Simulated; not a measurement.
# Wannier-function calculation of ZnSnN2

The run: Wannier-function calculation of ZnSnN2 (R3m, 4 atoms in the cell). Method and program: maximally localised Wannier functions of PBE bands, plane waves, PAW, no spin polarisation.

The structure was built on a prototype by a generator; it need not be a known phase. The geometry comes from this level: r2SCAN. It belongs to a series of runs on one base structure; here: metal d and anion p.

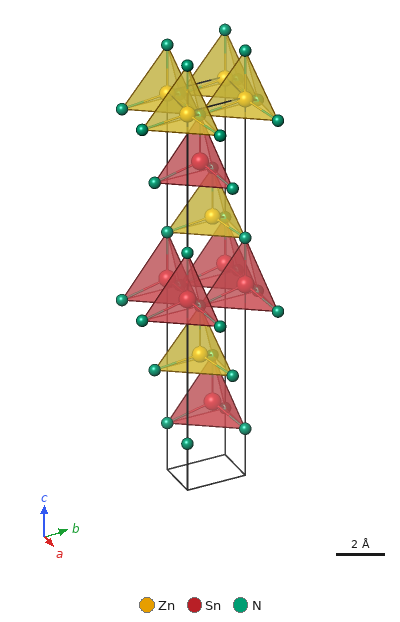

The structure as given in the input (polyhedral view of the cell 3 times as large as that of the calculation, set on its symmetry axes, seen slightly off an axis; polyhedra are completed across the faces of the cell). An atom can appear more than once, as a periodic image.

**Input file**
```yaml
crystal:
  lattice:
    - [1.6938911205, 0.9779684944, 5.4691800159]
    - [-1.6938911205, 0.9779684944, 5.4691800159]
    - [0.0, -1.9559369888, 5.4691800159]
  atoms:
    - { symbol: Zn, position: [1.0054824422, 0.0054824422, 0.0054824422] }
    - { symbol: Sn, position: [0.4950926467, 0.4950926467, 0.4950926467] }
    - { symbol: "N", position: [0.3722977454, 0.3722977454, 0.3722977454] }
    - { symbol: "N", position: [0.8771271658, 0.8771271658, 0.8771271658] }
kpoints:
  mp_grid: { grid: [8, 8, 8] }
  band_path:
    path:
      - [[0.0, 0.0, 0.0], [-0.5, -0.5, -0.5], [-0.5, -0.1879830750817, -0.8120169249183]]
      - [[-0.1879830750817, 0.1879830750817, -0.5], [2.893665186732e-17, -4.174234105409e-17, -0.5], [0.0, 0.0, 0.0], [8.984618178877e-17, 0.3439915375409, -0.3439915375409]]
      - [[-0.3439915375409, -3.516516515481e-17, -0.6560084624591], [-0.5, -8.348468210818e-17, -0.5], [0.0, 0.0, 0.0]]
    npoints: 10
hamiltonian:
  xc: pbe
scf:
  occupations: { method: fermi_dirac, width: 0.02 }
  n_extra_bands: 6
output:
  forces: false
  stress: false
  eigenvalues: true
  wannier:
    kmesh: [6, 6, 6]
    projections: [{ species: Zn, l: d, shell: 3 }, { species: "N", l: p, shell: 2 }]
    minimise: true
    write_hr: true
    conv_tol: 1.0e-08
    max_iter: 3000
  write_density: true
  write_potential: true
  elf: true
  volumetric_format: npy
```

**File wannier.win**
```
! dft wannier90 interface
! projections by site (counted from 0) and shell: 0 3D, 2 2P, 3 2P
! states of the run's bands (counted from 1): combinations of 8-19
! their least projectability: 0.6345
num_bands = 11
num_wann  = 11
num_iter  = 2000
conv_tol = 1e-8
conv_window = 5
guiding_centres = true
ws_search_size = 3 2 2
write_hr = true

begin unit_cell_cart
Ang
       1.6938911205012197       0.9779684943992959             5.4691800159
      -1.6938911205012197       0.9779684943992959             5.4691800159
                      0.0      -1.9559369887985918             5.4691800159
end unit_cell_cart

begin atoms_frac
Zn              1.0054824422             0.0054824422             0.0054824422
Sn              0.4950926467             0.4950926467             0.4950926467
N               0.3722977454             0.3722977454             0.3722977454
N               0.8771271658             0.8771271658             0.8771271658
end atoms_frac

mp_grid = 6 6 6
```

Hardware: 4 threads of Intel Xeon (Granite Rapids), 32 GiB of memory available, shared host.

Launch command:
```bash
dft run input.yaml --threads 4 --pin off --max-ram 3686MiB --backend cpu --events-out ev --progress --plain --runs-dir out
```

**Log**
```
basis.fft_grid_basis auto: the FFT boxes are laid along the combinations [[1, -1, 0], [0, 1, 0], [0, -1, 1]] of the cell's own vectors, 3.388, 5.808 and 3.388 Å long. The dense box has 24×40×24 points. Along the cell's own vectors, as sized, it would have 40×40×40, 2.78 times as many. Of the 6 symmetry operations that the crystal satisfies within crystal.symmetry.tolerance (time reversal apart; of a slab, those that keep its plane) the dense box along the cell's own vectors carries 6, and the one as laid loses 4 of those. basis.fft_grid_basis: typed keeps the cell's own vectors: state it where this run's energies or levels are differenced outside the engine with another run's, or held beside a run that keeps those vectors. Those combinations have planes normal to reciprocal vector 3, as the cell's own vectors have. Each planar average written beside output.write_density, output.write_potential has a row for each plane of the box: 24. The volumetric files lie along those combinations, not along the cell's own vectors: a cube or XSF file states them, and fields.json those of NumPy files.
scf.n_extra_bands = 6 over 18 filled bands (N_el = 36.0): the run solves 24 bands
Engine: dft, x86_64-unknown-linux-gnu
Pseudopotentials: kind: paw
Pseudopotential: Zn, paw, valence charge 12, recommended cutoff 420 eV (normal), Zn.paw
Pseudopotential: Sn, paw, valence charge 14, recommended cutoff 420 eV (normal), Sn.paw
Pseudopotential: N, paw, valence charge 5, recommended cutoff 420 eV (normal), N.paw
Functional definition: PBE
  parameter kappa = 0.804
  parameter beta = 0.06672455060314922
  exchange = pbe_x(kappa = kappa, mu = beta*pi^2/3)
  correlation = pbe_c(beta = beta)
Crystal: 4 atoms, lattice volume = 54.361 Å³
Basis set: ecut = 420 eV, 1075 PW (Γ), FFT grids on a1−a2, a2, −a2+a3
Bands: 24, of which v1, the nominal top of the filled ones, is band 18 counted from 1 (17 counted from 0)
Symmetry: 6 space group operations
Space group: R3m (ITA 160), of the structure as read, at distance tolerance 3.8e-5 Å
k-points: 65 of 512 (time reversal used)
Non-local potential: Zn, projectors of the file, l = 0: 2, l = 1: 2, l = 2: 3, l = 3: 1
Non-local potential: Sn, projectors of the file, l = 0: 2, l = 1: 2, l = 2: 2, l = 3: 2
Non-local potential: N, projectors of the file, l = 0: 2, l = 1: 2, l = 2: 1
PAW form: soft (Blöchl's): semilocal exchange-correlation on the pseudo side does not see the compensation charge
PAW one-centre angular grid: Zn, 590 points (default); XC on 64 Gauss nodes
PAW one-centre angular grid: Sn, 590 points (default); XC on 64 Gauss nodes
PAW one-centre angular grid: N, 110 points (default); XC on 64 Gauss nodes
Initial density: superposition of atomic densities (neutral atoms: chi_scale 0, normalization atom), corrected by the library's trained network
Initial wavefunctions: pseudopotential atomic-orbital guess
Functional: x = pbe(κ = 0.804, μ = 0.2195149727645171), c = pbe(β = 0.06672455060314922)
SCF iter   1: F=—  HF=-10110.554279 eV  |F-HF|=—  |Δ(HF+E_count)|=         —  Δρ=2.88e-3  dr2=5.26e-3  ethr=1.77e-3  ⟨swp⟩=6.0  Hψ=7879  notcnv=0
preconditioner: auto → Kerker (q_TF=auto, 2.547 Å⁻¹)  [metal: Δε(μ)=0.019 eV  Ē_g=16.253 eV  σ=0.020 eV  W_gap=0.23  n_scr=16 (ndim 8)  ℏωp=30.2 eV  f_vac=0.006  D(μ)=0.33/eV (n_scr^D=0)]
SCF iter   2: F=—  HF=-10110.553399 eV  |F-HF|=—  |Δ(HF+E_count)|=   8.80e-4  Δρ=1.61e-3  dr2=2.25e-3  ethr=1.46e-5  ⟨swp⟩=2.0  Hψ=3489  notcnv=0  defer=65
SCF iter   3: F=—  HF=-10110.553080 eV  |F-HF|=—  |Δ(HF+E_count)|=   3.19e-4  Δρ=8.01e-4  dr2=8.07e-4  ethr=6.26e-6  ⟨swp⟩=2.9  Hψ=2851  notcnv=0  defer=65
SCF iter   4: F=—  HF=-10110.552885 eV  |F-HF|=—  |Δ(HF+E_count)|=   1.95e-4  Δρ=4.14e-4  dr2=1.67e-4  ethr=2.24e-6  ⟨swp⟩=2.0  Hψ=2044  notcnv=0  defer=65
SCF iter   5: F=—  HF=-10110.552855 eV  |F-HF|=—  |Δ(HF+E_count)|=   2.96e-5  Δρ=2.05e-4  dr2=6.92e-5  ethr=4.64e-7  ⟨swp⟩=2.0  Hψ=2385  notcnv=0  defer=65
SCF iter   6: F=—  HF=-10110.552828 eV  |F-HF|=—  |Δ(HF+E_count)|=   2.78e-5  Δρ=1.12e-4  dr2=1.12e-5  ethr=1.92e-7  ⟨swp⟩=2.0  Hψ=2103  notcnv=0  defer=65
SCF iter   7: F=—  HF=-10110.552825 eV  |F-HF|=—  |Δ(HF+E_count)|=   2.45e-6  Δρ=3.64e-5  dr2=1.23e-6  ethr=3.10e-8  ⟨swp⟩=2.0  Hψ=2560  notcnv=0  defer=65
SCF iter   8: F=—  HF=-10110.552825 eV  |F-HF|=—  |Δ(HF+E_count)|=   2.75e-8  Δρ=1.22e-5  dr2=1.44e-7  ethr=3.42e-9  ⟨swp⟩=2.4  Hψ=2578  notcnv=0  defer=65
SCF iter   9: F=-10110.552825 eV  HF=-10110.552825 eV  |F-HF|=5.75e-10  |Δ(HF+E_count)|=   1.65e-8  Δρ=4.81e-6  dr2=1.86e-8  ethr=2.78e-10  ⟨swp⟩=6.0  Hψ=4480  notcnv=0
SCF 1 converged in 9 iterations: F = -10110.552825 eV  dr2 = 1.86e-8
  greatest PAW one-centre occupation: 0.993 electrons in one spin orbital (limit 2), on the Sn atom at site 1 (counted from 0), in its partial waves of l = 2
```

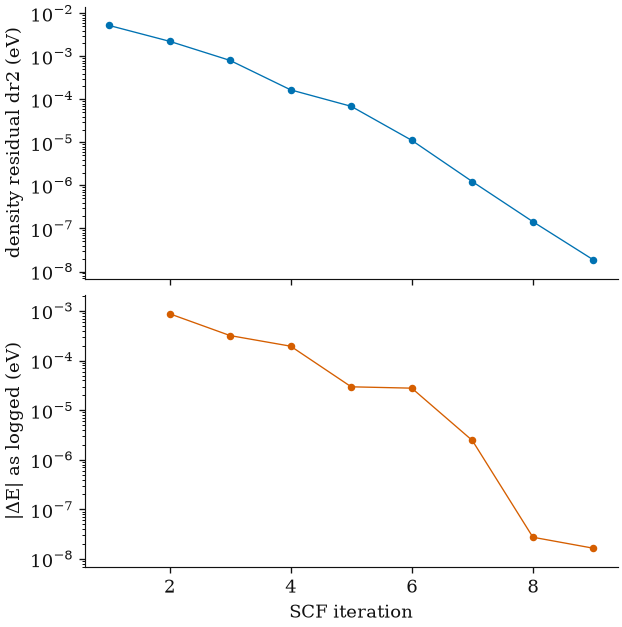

Convergence of the self-consistent field: density residual dr2 and size of the energy change against the SCF iteration. The residual falls at every step.

```
NSCF: frozen V_eff on 73 k-points
NSCF: frozen V_eff on 34 k-points
the Wannier pass solved 34 of the 216 points of its mesh, and has the states at the others by symmetry: states obtained by the crystal's operations at points that were solved too leave a residual of 1.66e-13 eV (read by the count's bands and the next), within 5.56e-6 eV
NSCF: frozen V_eff on 34 k-points
the Wannier pass solved 34 of the 216 points of its mesh, and has the states at the others by symmetry: states obtained by the crystal's operations at points that were solved too leave a residual of 2.39e-13 eV (read by the count's bands and the next), within 5.56e-6 eV
SCF converged after 9 iterations
Free energy (F): -10110.552825 eV
Harris-Foulkes:  -10110.552825 eV  (|F-HF|=5.75e-10)
Internal energy: -10110.552416 eV  (E = F + TS)
E sigma→0 (E₀):  -10110.552620 eV
Entropy (-TS):   -0.000409 eV (-0.102 meV/atom)
Fermi energy:    10.451240 eV
--- Per-component energies (eV) ---
  E_band       = -5.133461
  E_kinetic    = 577.784555
  E_local      = -2842.916151  (includes V_loc(G=0)·N_el)
  E_nonlocal   = 676.455188
  E_hartree    = 1341.372234
  E_xc         = -637.862237
  E_vxc        = -298.707370  (∫ρ·V_xc dr)
  E_paw        = -6225.225378  (= ΣΔE_a)
  E_vpaw       = -800.491666  (= ΣTr[D̂ρ^β])
  E_aug_tail   = -0.000195  (compensation charges beyond the density's cutoff)
  E_ewald      = -3000.160432
  E_smearing   = -0.000409  (= −TS)
  E_closure    = -0.000000  (closes the sum)
  Σ components = -10110.552825   (vs F -10110.552825, Δ=0.00e0)
--- Band table (eV; the first three rows and the last of 65) ---
  k-point 0: bands = ["-11.6727", "-11.5999", "-11.5999", "-11.3625", "-11.3625", "-6.3197", "-3.5243", "2.9702", "4.2640", "4.2640", "4.5475", "4.9150", "4.9150", "7.7093", "7.7093", "9.2761", "9.6837", "10.4596", "10.4596", "13.3731", "16.9876", "17.3953", "17.3953", "19.7732"]
  k-point 1: bands = ["-11.6792", "-11.5953", "-11.5754", "-11.3779", "-11.3650", "-6.1179", "-3.4520", "3.1218", "4.2419", "4.3137", "4.5733", "4.8742", "4.9082", "6.6827", "7.5187", "9.1027", "9.5024", "10.2333", "10.8098", "14.1498", "16.0620", "17.4431", "17.6390", "19.5388"]
  k-point 2: bands = ["-11.7224", "-11.5603", "-11.5173", "-11.4112", "-11.3694", "-5.5535", "-3.2927", "3.3300", "4.2263", "4.4221", "4.4953", "4.7033", "4.9107", "5.6512", "7.1006", "7.8841", "8.8973", "9.7087", "11.9658", "14.5010", "15.9723", "17.1972", "18.1180", "18.8242"]
  k-point 64: bands = ["-11.6713", "-11.5999", "-11.5999", "-11.3623", "-11.3623", "-6.1219", "-3.9771", "3.1494", "4.2474", "4.2474", "4.9123", "4.9123", "6.3017", "6.5717", "7.7865", "7.7865", "10.3341", "10.3341", "11.0062", "13.3166", "17.2071", "17.6433", "17.6433", "18.1081"]
Wannier search: line search 1 of at most 3000: gauge-dependent spread (as the search counts it) 0.3379081 Å², largest recent change 6.5e-2 Å² and fall left 2.5e-5 Å² against conv_tol 1.0e-8 Å², 0 stops escaped
```

**File rho_z.tsv**
```
# z_ang	rho[e/angstrom^3]
# format = dft-planar-average/11
# lattice	1.693891121	0.977968494	5.469180016
# lattice	-1.693891121	0.977968494	5.469180016
# lattice	0.000000000	-1.955936989	5.469180016
# sites	4
# site	30	1.693891121	0.977968494	5.559133406
# site	50	0.000000000	0.000000000	8.123252428
# site	7	0.000000000	0.000000000	6.108490167
# site	7	0.000000000	0.000000000	14.391499100
0.000000	1.094098e0
0.242017	9.853812e-1
0.484034	7.484965e-1
0.726051	5.348609e-1
0.968068	4.215510e-1
1.210085	3.996333e-1
1.452102	4.370288e-1
1.694119	5.111167e-1
1.936136	6.115593e-1
2.178154	7.294066e-1
2.420171	8.426260e-1
2.662188	9.137472e-1
2.904205	9.102453e-1
3.146222	8.298017e-1
3.388239	7.021730e-1
3.630256	5.701656e-1
3.872273	4.692856e-1
4.114290	4.171547e-1
4.356307	4.118631e-1
4.598324	4.409538e-1
4.840341	5.018274e-1
5.082358	6.140155e-1
5.324375	7.961861e-1
5.566392	1.000703e0
```

**File v_z.tsv**
```
# z_ang	v_es[eV]	v_tot[eV]
# format = dft-planar-average/11
# xc	pbe
# density_cutoff_ev	1680
# datasets	Zn=:simpson_from_first_knot:soft	Sn=:simpson_from_first_knot:soft	N=:simpson_from_first_knot:soft
# lattice	1.693891121	0.977968494	5.469180016
# lattice	-1.693891121	0.977968494	5.469180016
# lattice	0.000000000	-1.955936989	5.469180016
# sites	4
# site	30	1.693891121	0.977968494	5.559133406
# site	50	0.000000000	0.000000000	8.123252428
# site	7	0.000000000	0.000000000	6.108490167
# site	7	0.000000000	0.000000000	14.391499100
0.000000	4.735973e0	-6.423881e0
0.242017	5.540302e0	-5.523826e0
0.484034	6.298512e0	-4.597271e0
0.726051	6.691308e0	-4.012236e0
0.968068	6.453091e0	-4.084802e0
1.210085	5.818342e0	-4.638418e0
1.452102	5.198260e0	-5.333586e0
1.694119	4.878951e0	-5.898743e0
1.936136	4.966309e0	-6.149632e0
2.178154	5.441029e0	-6.012761e0
2.420171	6.283795e0	-5.445843e0
2.662188	7.326353e0	-4.556131e0
2.904205	8.278875e0	-3.584168e0
3.146222	8.904421e0	-2.763465e0
3.388239	9.079995e0	-2.258874e0
3.630256	8.766705e0	-2.196433e0
3.872273	7.964706e0	-2.667418e0
4.114290	6.859355e0	-3.532858e0
4.356307	5.726103e0	-4.567276e0
4.598324	4.803044e0	-5.581599e0
4.840341	4.183952e0	-6.429279e0
5.082358	3.834137e0	-7.026448e0
5.324375	3.776957e0	-7.275128e0
5.566392	4.090556e0	-7.066266e0
```

**File wannier.spreads.toml**
```
omega_i_ang2 = 11.331459285579328
omega_d_ang2 = 0.008923145334946092
omega_od_ang2 = 0.3282560747619297
omega_total_ang2 = 11.668638505676205
least_projectability = 0.6344540786643112
b_vectors_match_mmn = true
n_iter = 37
converged = true
rejected_fitted_steps = 1

[[wannier]]
r = [1.6943972896653174, 0.9768294512655549, 5.5384801705507805]
spread = 0.35861854802208626

[[wannier]]
r = [1.693828892419503, 0.9787174310509614, 5.538415661615643]
spread = 0.35901149242790353

[[wannier]]
r = [1.685732035640602, 0.9629603974341622, 5.569304862403922]
spread = 0.3668264826652603

[[wannier]]
r = [1.7022778547382988, 0.992854318032884, 5.569270592470134]
spread = 0.3669380257524608

[[wannier]]
r = [1.6932512267595061, 0.9784698229058226, 5.591064320080382]
spread = 0.4125706723491973

[[wannier]]
r = [-0.03611525323083101, -0.07754026503227322, 6.153969885155187]
spread = 1.5311229571796332

[[wannier]]
r = [0.04900980760846488, 0.07008219768665438, 6.1539666680919165]
spread = 1.531123007797504

[[wannier]]
r = [-0.013535965033072802, 0.00781628768421963, 14.455275609125795]
spread = 1.5600564168448443

[[wannier]]
r = [-0.05768504591115322, -0.1187318083359506, 14.235566053122684]
spread = 1.7081736792951858

[[wannier]]
r = [0.07392484060670301, 0.10934889299284367, 14.235564617615312]
spread = 1.7081756205952559

[[wannier]]
r = [-0.01131200987197455, 0.006541574222504923, 6.318762670378264]
spread = 1.7660216027487508

[[curvature_check]]
after_line_search = 11
omega_tilde_before_ang2 = 0.3373332995941334
krylov_steps = 37
lowest_ritz_value_ang2 = -0.003222151386734071
residual_ang2 = 2.9393006729841794e-14
settled = true
first_negative_step = 5
curvature_along_ang2 = -0.002725234413004596
angle_rad = 0.1671551107011195
omega_tilde_after_ang2 = 0.33727212564535136
outcome = "escaped"

[[curvature_check]]
after_line_search = 37
omega_tilde_before_ang2 = 0.3371792200968758
krylov_steps = 39
lowest_ritz_value_ang2 = 5.832209218225314e-8
residual_ang2 = 2.3920630396278095e-16
settled = true
outcome = "no-negative-curvature"
```

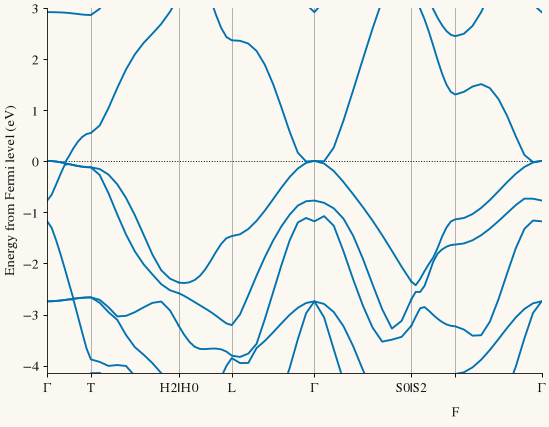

Band structure along Γ–T–H2|H0–L–Γ–S0|S2–F–Γ, with energies from the Fermi level.

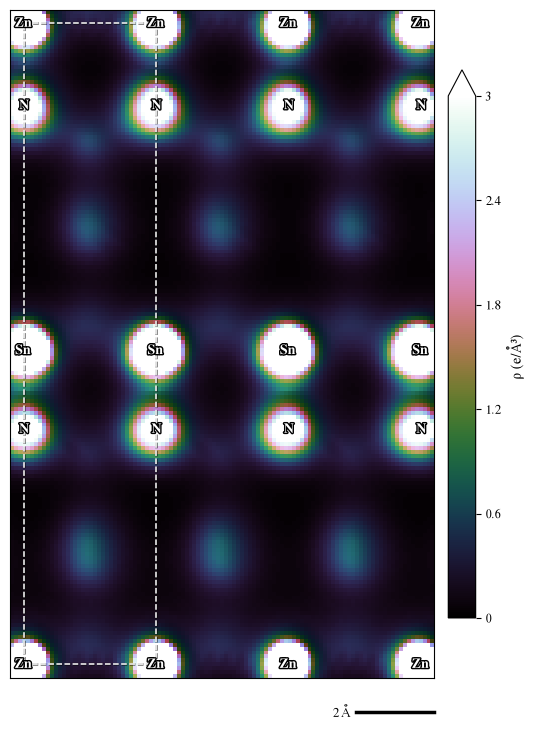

Valence pseudo-density on the (100) plane of the conventional cell. Sn–N (2.01 Å): ρ is about 0.82 e/Å³ halfway. Zn–N (2.11 Å): ρ is about 0.49 e/Å³ halfway. Away from the nuclei the density in this plane falls to 0.03 e/Å³ at its lowest. The fields are those of the smooth PAW valence density.

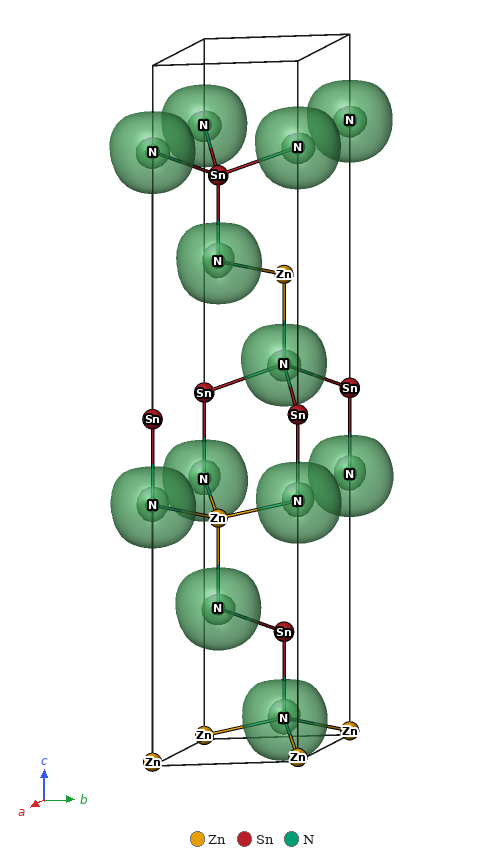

Isosurface of the electron localisation function at 0.6 (green), seen slightly off an axis. Core shells and regions of very low density are left out. Sticks mark near contacts. The outline is the cell set on symmetry axes. Values along the shortest contacts: Sn–N (2.01 Å): the ELF is about 0.40 at the midpoint. Zn–N (2.03 Å): the ELF is about 0.35 at the midpoint.

**Results in brief**

| quantity | value |
| --- | --- |
| outcome | converged |
| space group (tolerance 0.01 Å) | R3m (160) |
| electrons treated | 36 |
| free energy | −10110.5528 eV |
| total spread of the Wannier functions | 11.669 Å² |
| Fermi energy | 10.451 eV |
| band gap | none (metallic) |
| wall time | 3.5 s (CPU time 12 s) |
| peak memory | 0.51 GiB |
